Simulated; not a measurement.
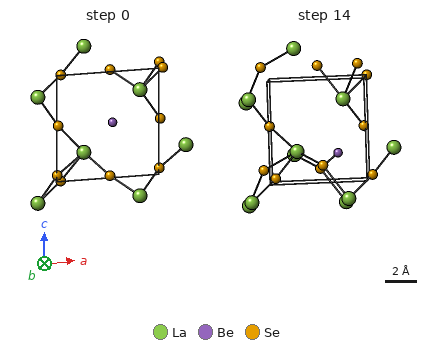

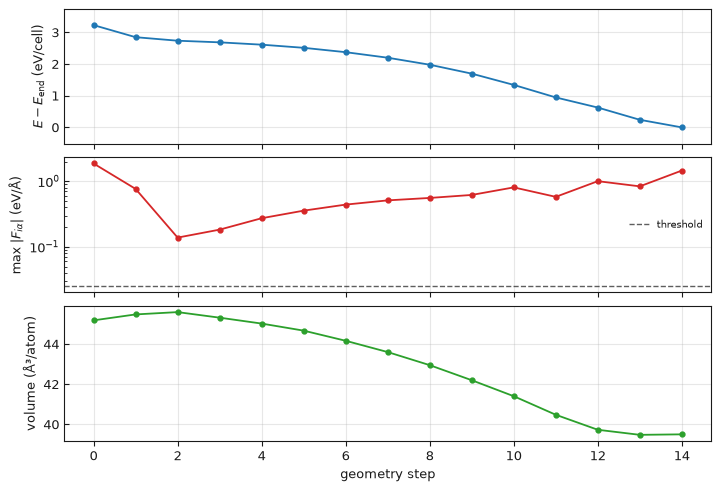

First and last geometry of a relaxation of crystalline La2BeSe4 (a generated structure, set up in P1) (coarse preliminary run), with the history of the run. A ball-and-stick model of the cell of the calculation, reduced to other axes, seen along the b axis. Lengths and directions refer to the drawn axes.

Theory: DFT PBE, scalar-relativistic, plane waves, PAW. Settings: plane-wave cutoff 420 eV; k-point mesh 3 × 3 × 3; occupations gaussian; smearing width 0.2 eV; no spin polarisation; cell and atoms relaxed; force threshold 0.025 eV/Å; at most 60 steps.

**What do the curves and the structures tell?**

The run was cut off at its time limit before the relaxation converged, so the last structure is only a point on the way. The energy falls by 3.231 eV per cell of the calculation in 14 geometry steps. Largest force component: 1.9 eV/Å at the start, 1.5 eV/Å at the end. Pressure: 0.93 GPa at the start and 0.76 GPa at the end. The Be atom moves most relative to the cell: 2.22 Å along [2 2 −3]. By element the largest moves are Be 2.22 Å, Se 1.12 Å, La 0.40 Å. The volume changes by −12.6 %, with a 6.731 → 6.371 Å (−5.3 %), b 6.774 → 6.414 Å (−5.3 %), c 6.978 → 6.767 Å (−3.0 %), α 86.4° → 90.2°, β 85.6° → 89.4°, γ 87.2° → 90.3°. Near-neighbour distances that change, for instance: Be–Se 4.570 → 1.942 Å, Be–Se 4.707 → 2.124 Å, Se–Se 3.735 → 3.340 Å, La–Se 2.661 → 2.942 Å. New bonds form: Be–Se (4.57 → 1.94 Å), Be–Se (4.71 → 2.12 Å). Among the angles between lasting bonds that change: Se–La–Se 115.6° → 75.3°, La–Se–La 174.4° → 147.8°, La–Se–La 168.7° → 142.2°. The space group stays P1 (No. 1). Cost: 9.8 min on 1 thread of Arm Neoverse V1 (shared host), peak memory 0.59 GiB.
